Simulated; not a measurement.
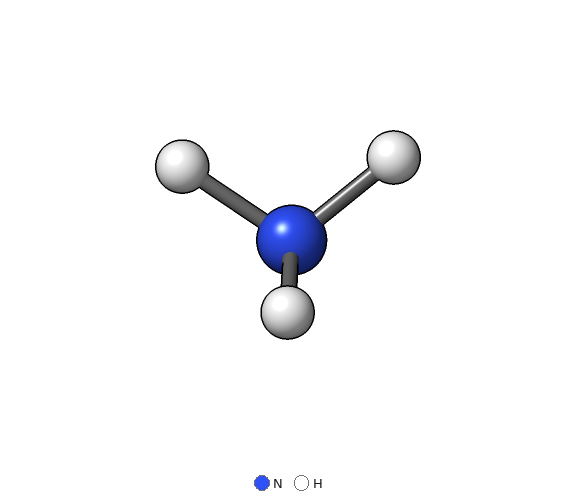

Harmonic vibrations computed with RKS PBE0-D4/def2-TZVP at a stationary point of the same level.

Q: How many imaginary frequencies does it have?

A: A minimum: no imaginary frequency, and the lowest mode lies at 1030 cm⁻¹.

Q: How many vibrational modes are there, and where do they lie?

A: 6 modes: 1030, 1670, 1670, 3502, 3631, 3631 cm⁻¹.

Run time: the PBE0-D4/def2-TZVP vibrational analysis behind this (4 atoms in its input) took 1.2 s of wall time on 4 threads (processor not recorded). The program was a development build.
